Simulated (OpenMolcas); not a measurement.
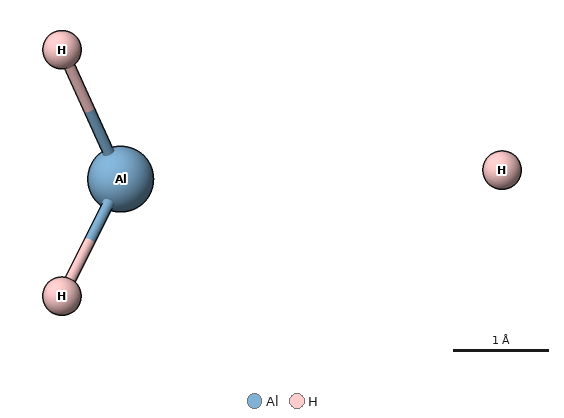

Figure 1. The input geometry (ball-and-stick view, seen at a tilt). Sticks mark near contacts. Bond lengths as drawn: Al–H 1.68 to 1.69 Å.

Single-point calculation of AlH3 (charge −1)

AlH3, charge −1, multiplicity 2, computed with CASSCF/pcseg-0 (OpenMolcas 26.06).

A bond length was changed on purpose from its optimised value.

**Input**
```
&gateway
baslib = $CurrDir
coord
4
angstrom
Al      -1.961522       1.926712       0.683383
H       -1.328542       2.225432       2.215083
H       -3.150572       0.787502       1.041143
H        1.039250      -0.525560      -0.967690
basis = pcseg-0
group = NoSym
&seward
&rasscf
fileorb = $CurrDir/step1.RasOrb
spin = 2
nactel = 7 0 0
inactive = 5
ras2 = 7
orblisting = Nothing
```

Launched with:
```bash
export MOLCAS_MEM=1860
pymolcas step2.input > step2.log
```

**Output**
```
--- Start Module: gateway ---

                                              &GATEWAY

                       available to each process: 1.9 GB of memory, 1 thread

 Basis Set     1 Label: AL.PCSEG-0
 Basis set is read from library:.
 basistype.tbl is not found

 Basis Set     2 Label: H.PCSEG-0
 Basis set is read from library:.
 basistype.tbl is not found

++    Symmetry information:
      ---------------------

                    Character Table for C1

                             E
                    a        1  x, y, xy, Rz, z, xz, Ry, yz, Rx, I
--

++    Basis set information:
      ----------------------

      Basis set label: AL.PCSEG-0.........

      Electronic valence basis set:
      ------------------
      Associated Effective Charge  13.000000 au
      Associated Actual Charge     13.000000 au
      Nuclear Model: Point charge

      Shell  nPrim  nBasis  Cartesian Spherical Contaminant
         s       9       4        X
         p       6       3        X

      Basis set label: H.PCSEG-0.........

      Electronic valence basis set:
      ------------------
      Associated Effective Charge   1.000000 au
      Associated Actual Charge      1.000000 au
      Nuclear Model: Point charge

      Shell  nPrim  nBasis  Cartesian Spherical Contaminant
         s       3       2        X
--

++    Molecular structure info:
      -------------------------

                    ************************************************
                    **** Cartesian Coordinates / bohr, angstrom ****
                    ************************************************

     Center  Label                x              y              z                     x              y              z
        1      AL1             -3.706739       3.640958       1.291407             -1.961522       1.926712       0.683383
        2      H2              -2.510581       4.205457       4.185900             -1.328542       2.225432       2.215083
        3      H3              -5.953718       1.488163       1.967475             -3.150572       0.787502       1.041143
        4      H4               1.963898      -0.993164      -1.828669              1.039250      -0.525560      -0.967690

                    ***************************************
                    *    InterNuclear Distances / bohr    *
                    ***************************************

               1 AL1           2 H2            3 H3            4 H4
    1 AL1      0.000000
    2 H2       3.182381        0.000000
    3 H3       3.184416        4.915312        0.000000
    4 H4       7.960282        9.122591        9.124491        0.000000

                    *******************************************
                    *    InterNuclear Distances / angstrom    *
                    *******************************************

               1 AL1           2 H2            3 H3            4 H4
    1 AL1      0.000000
    2 H2       1.684043        0.000000
    3 H3       1.685121        2.601071        0.000000
    4 H4       4.212400        4.827467        4.828473        0.000000
--

            Nuclear Potential Energy             10.22313947 au

--- Stop Module: gateway /rc=_RC_ALL_IS_WELL_ ---

--- Start Module: seward ---

                                              &SEWARD

                       available to each process: 1.9 GB of memory, 1 thread

               SEWARD will generate:
                  Multipole Moment integrals up to order  2
                  Kinetic Energy integrals
                  Nuclear Attraction integrals (point charge)
                  One-Electron Hamiltonian integrals
                  Velocity integrals
                  Orbital angular momentum around ( -3.5516   3.4320   1.3065 )
                  Velocity quadrupole around ( -3.5516   3.4320   1.3065 )
                  Two-Electron Repulsion integrals

                   Integrals are discarded if absolute value <: 1.00E-14
                   Integral cutoff threshold is set to       <: 1.00E-16

            Nuclear Potential Energy             10.22313947 au

      Basis set specifications :
      Symmetry species         a
      Basis functions           19

--- Stop Module: seward /rc=_RC_ALL_IS_WELL_ ---
--- Module seward spent 1 second ---

--- Start Module: rasscf ---

                                              &RASSCF

                       available to each process: 1.9 GB of memory, 1 thread

      Header of the ONEINT file:
      --------------------------

      OrdInt status: non-squared

      Cartesian coordinates in angstrom:
      -----------------------------------------------------
      No.  Label        X            Y            Z
      -----------------------------------------------------
       1   AL1       -1.96152200   1.92671200   0.68338300
       2   H2        -1.32854200   2.22543200   2.21508300
       3   H3        -3.15057200   0.78750200   1.04114300
       4   H4         1.03925000  -0.52556000  -0.96769000
      -----------------------------------------------------
      Nuclear repulsion energy =   10.22313947

++    Wave function specifications:
      -----------------------------

      Number of closed shell electrons          10
      Number of electrons in active shells       7
      Max number of holes in RAS1 space          0
      Max nr of electrons in RAS3 space          0
      Number of inactive orbitals                5
      Number of active orbitals                  7
      Number of secondary orbitals               7
      Spin quantum number                      0.5
      State symmetry                             1
--

++    Orbital specifications:
      -----------------------

      Symmetry species                           1
                                                 a
      Frozen orbitals                            0
      Inactive orbitals                          5
      Active orbitals                            7
      RAS1 orbitals                              0
      RAS2 orbitals                              7
      RAS3 orbitals                              0
      Secondary orbitals                         7
      Deleted orbitals                           0
      Number of basis functions                 19
--

++    CI expansion specifications:
      ----------------------------

      Number of CSFs                           784
      Number of determinants                  1225
      Number of root(s) required                 1
      Root chosen for geometry opt.              1
      CI root used                               1

      highest root included in the CI            1
      max. size of the explicit Hamiltonian    200
--

++    Optimization specifications:
      ----------------------------

      RASSCF algorithm: Conventional
      Maximum number of macro iterations       200
      Maximum number of SX iterations          100
      Threshold for RASSCF energy            1.000E-08
      Threshold for max MO rotation          1.000E-01
      Threshold for max BLB element          1.000E-04
      Level shift parameter                  5.000E-01
      Make Quasi-Newton update
--

      The MO-coefficients are taken from the file:
      step1.RasOrb
      Title: RASSCF canonical orbitals for CASPT2

      Total molecular charge   -1.00

      ************************************************************************************************************************
      *                                            Wave function control section                                             *
      ************************************************************************************************************************

                                         RASSCF iterations: Energy and convergence statistics
                                         ----------------------------------------------------

          iter iter root      energy       change     param      element    value   shift minimum  type update hh:mm:ss
 Nr of preliminary CI iterations:   3
        1   1   11    1  -243.21710175    0.00E+00  -3.71E-01*  10  17 1 -8.86E-03*  0.05   0.00    SX    NO    0:00:00
        2   4   10    1  -243.22886067   -1.18E-02* -1.29E-01*   7  18 1  1.28E-02*  0.06   0.00    SX    NO    0:00:00
        3   3    9    1  -243.23305598   -4.20E-03* -9.92E-02    7  18 1  7.91E-03*  0.06   0.00    SX    NO    0:00:00
        4   6    9    1  -243.23489994   -1.84E-03* -7.61E-02   11  18 1 -4.54E-03*  0.06   0.00    SX    NO    0:00:00
        5   6    9    1  -243.23589766   -9.98E-04* -8.89E-02    8  14 1 -3.47E-03*  0.06   2.50    LS   YES    0:00:00
        6   6    9    1  -243.23664092   -7.43E-04* -7.15E-02    8  14 1 -2.81E-03*  0.06   1.98    LS   YES    0:00:00
        7   6    9    1  -243.23688295   -2.42E-04* -2.25E-02    7  18 1 -3.76E-03*  0.06   1.24    QN   YES    0:00:00
        8   6    9    1  -243.23696940   -8.65E-05* -1.39E-02    7  18 1 -2.00E-03*  0.06   1.65    LS   YES    0:00:00
        9   6    8    1  -243.23698596   -1.66E-05*  8.86E-03    6  13 1 -1.02E-03*  0.06   1.09    QN   YES    0:00:00
       10   6    7    1  -243.23699486   -8.91E-06* -4.33E-03    6  13 1 -4.69E-04*  0.06   1.38    QN   YES    0:00:00
       11   5    7    1  -243.23699652   -1.66E-06*  1.14E-03    7  18 1  1.93E-04*  0.06   1.27    QN   YES    0:00:00
       12   5    6    1  -243.23699677   -2.56E-07* -4.30E-04    7  18 1  7.04E-05   0.06   1.30    QN   YES    0:00:00
       13   4    6    1  -243.23699681   -3.61E-08* -1.71E-04    6  19 1  1.95E-05   0.06   1.22    QN   YES    0:00:00
       14   3    6    1  -243.23699681   -6.10E-09   1.14E-04    7  18 1 -1.81E-05   0.06   1.44    QN   YES    0:00:00
      Convergence after 14 iterations
       15   1    6    1  -243.23699681   -8.02E-10   1.14E-04    8  14 1 -9.30E-06   0.06   1.44    QN   YES    0:00:00

      ************************************************************************************************************************
                                                      Wave function printout:
                       occupation of active orbitals, and spin coupling of open shells (u,d: Spin up or down)
      ************************************************************************************************************************

      Note: transformation to natural orbitals
      has been made, which may change the order of the CSFs.

      printout of CI-coefficients larger than  0.05 for root  1
      energy=    -243.236997
      conf/sym  1111111     Coeff  Weight
             1  222u000  -0.90497 0.81896
             8  22udu00  -0.30400 0.09242
            17  2202u00  -0.06358 0.00404
            35  22uud00  -0.17411 0.03031
            80  220u200  -0.15105 0.02281
           110  202u020  -0.05530 0.00306
           115  202u002  -0.05706 0.00326
           123  ud2u0ud   0.06856 0.00470

      Natural orbitals and occupation numbers for root  1
      sym 1:   1.979198   1.971750   1.808551   1.003894   0.186911   0.023842   0.025855

      ************************************************************************************************************************
      *                                                    Final results                                                     *
      ************************************************************************************************************************

++    Final optimization conditions:
      ------------------------------

      Average CI energy                            -243.23699681
      RASSCF energy for state  1                   -243.23699681
      Super-CI energy                                -0.00000000
      RASSCF energy change                            0.00000000
      Max change in MO coefficients               2.343E-04
      Max non-diagonal density matrix element     1.143E-04
      Maximum BLB matrix element                 -9.304E-06
      (orbital pair   8,  14 in symmetry   1)
      Norm of electronic gradient            2.042E-05
--

      Final state energy(ies):
      ------------------------

::    RASSCF root number  1 Total energy:   -243.23699681
      Von Neumann Entropy (Root   1) =  1.14242

      Mulliken population analysis for root number:  1
      -----------------------------------------------

++    Molecular charges:
      ------------------

      Mulliken charges per centre
      ---------------------------

                AL1     H2      H3      H4
      Total   13.1010  1.4045  1.4045  1.0900

      N-E     -0.1010 -0.4045 -0.4045 -0.0900

      Total electronic charge=   17.000000

      Total            charge=   -1.000000
--

      Expectation values of various properties for root number:  1
      -----------------------------------------------------------

++    Molecular properties:
      ---------------------

      Charge (e):
                      =   -1.0000
      Dipole Moment (debye):
      Origin of the operator (angstrom)=   -1.8794    1.8161    0.6914
                   X= -9.4982E-01               Y=  8.9195E-01               Z=  3.8766E-01           Total=  1.3594E+00
      Center of Charge (angstrom)
                     X=   -1.68166187               Y=    1.63041412               Z=    0.61068231
      Quadrupole Moment (debye*angstrom):
      Origin of the operator (angstrom)=   -1.8794    1.8161    0.6914
                  XX= -2.8084E+01              XY= -1.0096E+00              XZ=  1.6480E+00              YY= -2.5983E+01
                  YZ= -6.7741E-01              ZZ= -2.9534E+01
      In traceless form (debye*angstrom)
                  XX= -3.2577E-01              XY= -1.5143E+00              XZ=  2.4719E+00              YY=  2.8264E+00
                  YZ= -1.0161E+00              ZZ= -2.5007E+00
--

      Mulliken spin population analysis for root number:  1
      ---------------------------------------------------

++    Molecular charges:
      ------------------

      Mulliken spin population per centre
      ---------------------------

                AL1     H2      H3      H4
      Total    0.2939  0.0093  0.0093  0.6876

      Total electronic spin=    1.000000
--

      Average orbitals are written to the RASORB file
      Natural orbitals for root   1 are written to the RASORB.1 file
      Spin density orbitals for root   1 are written to the SPDORB.1 file

--- Stop Module: rasscf /rc=_RC_ALL_IS_WELL_ ---
--- Module rasscf spent 1 second ---

.##################.
.# Happy landing! #.
.##################.

    Timing: Wall=3.07 User=2.35 System=0.62
```

**Results in brief**

```tsv
quantity	value
outcome	converged
total energy	−243.236997 hartree
CASSCF energy	−243.236997 hartree
basis functions	19
hardware	1 thread of AMD EPYC (Zen 3), 192 GiB of memory available, shared host
wall time	3.6 s
peak memory	0.37 GiB
```

The record of the run, not the program, notes: an active orbital turned away from the chosen space.
